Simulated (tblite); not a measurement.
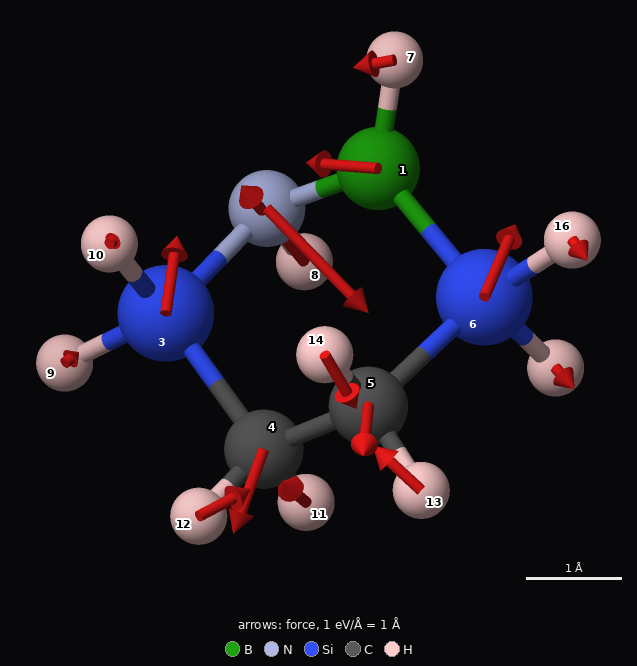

Starting geometry of C₂H₁₀BNSi₂ with the computed forces as red arrows. The picture is a ball-and-stick view, seen at a tilt.

Method: GFN2-xTB geometry optimisation, gas phase (tblite 0.8.0). 

> Is this structure relaxed? If not, where do the atoms go?

It isn't relaxed: the largest force vector, on the N atom, is 1.57 eV/Å. The final displacements have little in common with the starting forces (cosine between the two patterns 0.18). After 79 geometry steps the energy has fallen by 47.2 kJ/mol. The largest move after the best rigid fit is that of an H atom, 0.92 Å. By element the largest moves are H 0.92 Å, Si 0.24 Å, B 0.18 Å, N 0.16 Å, C 0.15 Å. Some distances before and after: B–N 1.512 → 1.431 Å, C–Si 1.875 → 1.940 Å, N–Si 1.793 → 1.746 Å, H–N 1.060 → 1.014 Å. Among the angles between lasting bonds that change: B–Si–H 111.6° → 123.8°, B–Si–C 104.5° → 92.6°, B–Si–H 109.3° → 119.8°. Among other motions, torsion angles change about B–N by about 30°. The run took 0.88 s on 1 thread of Arm Neoverse N1 (shared host).
